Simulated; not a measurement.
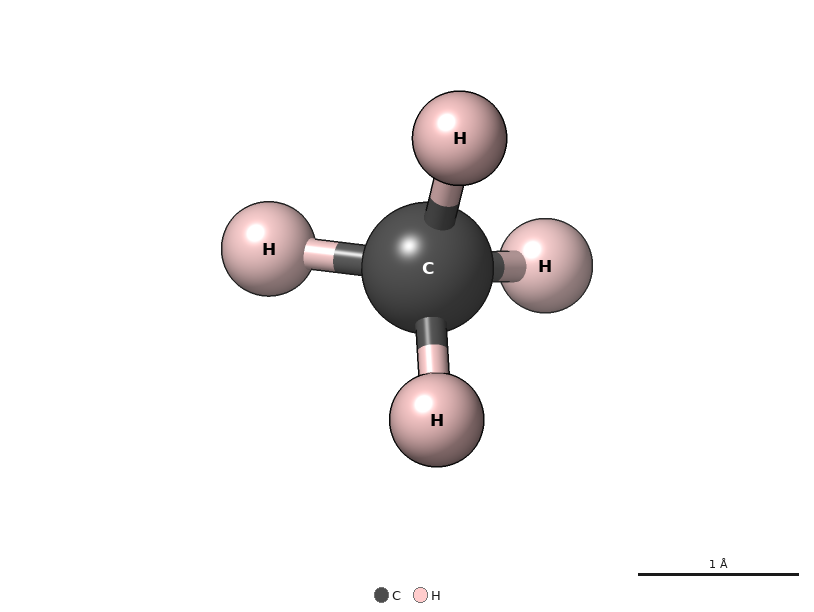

Ball-and-stick drawing of a structure.

> What is the molecular formula?

CH₄, 5 atoms: 1 carbon and 4 hydrogen.

> Count the bonded pairs by element.

4 C–H. Sticks follow a distance rule.

> Give the symmetry (Schoenflies symbol).

Td.

> How many sets of symmetry-equivalent atoms are there?

2: 1 C, 4 H.

The parts below concern this one geometry. Atoms keep their numbers from picture to picture. The geometry was computed by an optimisation with PBE0-D4/def2-TZVP.

### Thermal motion

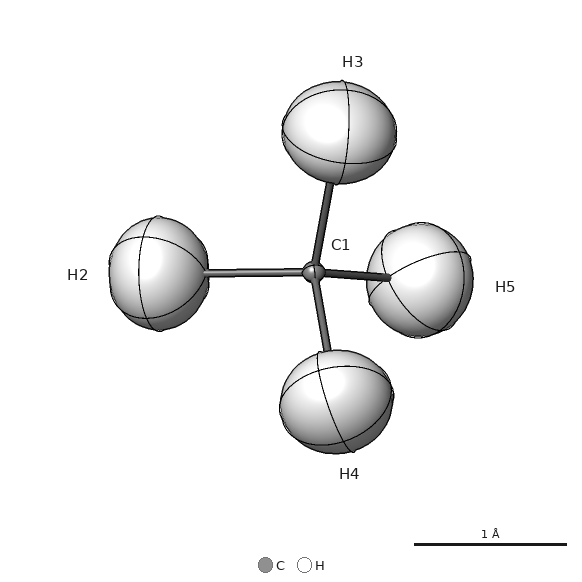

Displacement ellipsoids at the 50 % level, enlarged 3 times, from the internal vibrations of the free molecule (harmonic, no overall translation or rotation; no half-axis is drawn under 0.075 Å). Vibrations computed with RKS PBE0-D4/def2-TZVP. Temperature: 298 K.

> Which atom moves most?

H2, H3, H4, H5, with U_eq = 0.0061 Å².

List U_eq and the three principal root-mean-square amplitudes for each kind of atom.

| atom | U_eq (Å²) | rms amplitudes (Å) |
| --- | --- | --- |
| C1 | 0.00021 | 0.014, 0.014, 0.014 |
| H2, H3, H4, H5 | 0.0061 | 0.071, 0.082, 0.082 |

### Charges

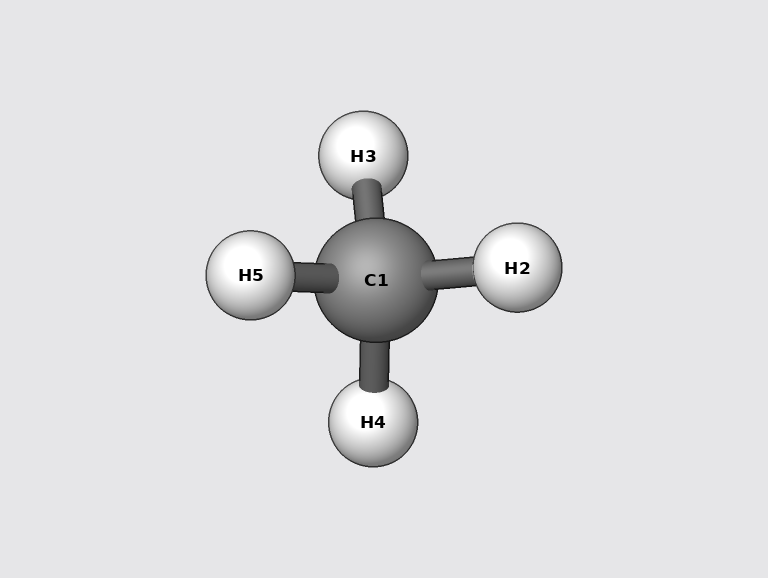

The questions are on Mulliken charges. Method: RKS PBE0-D4/def2-TZVP.

List the Mulliken charges.

| atom | value (e) |
| --- | --- |
| C1 | −0.53 |
| H2 | 0.13 |
| H3 | 0.13 |
| H4 | 0.13 |
| H5 | 0.13 |

### Electronic properties

Level of theory: RKS PBE0-D4/def2-TZVPP.

Computed properties:

- HOMO energy (Kohn–Sham orbital): −10.98 eV
- LUMO energy (Kohn–Sham orbital): 1.70 eV
- HOMO–LUMO gap: 12.68 eV

### Vibrations

Harmonic vibrations computed with RKS PBE0-D4/def2-TZVP at a stationary point of the same level.

> List the wavenumbers.

9 modes: 1326, 1326, 1326, 1551, 1551, 3047, 3168, 3168, 3168 cm⁻¹.

Mulliken values depend strongly on the basis set and can even reverse the polarity of a bond.

Wall-clock times with 5 atoms in the input: PBE0-D4/def2-TZVPP, 0.5 s; PBE0-D4/def2-TZVP relaxation, 1.4 s; PBE0-D4/def2-TZVP vibrational analysis, 7 s. They ran on 4 threads of AMD EPYC 7R13. Launch command: `dft run in.yaml --threads 4 --pin off --events-out ev --progress --plain --max-ram 46080MiB --backend cpu`. This isn't a like-for-like benchmark. The hosts were shared, and the program was a development build.
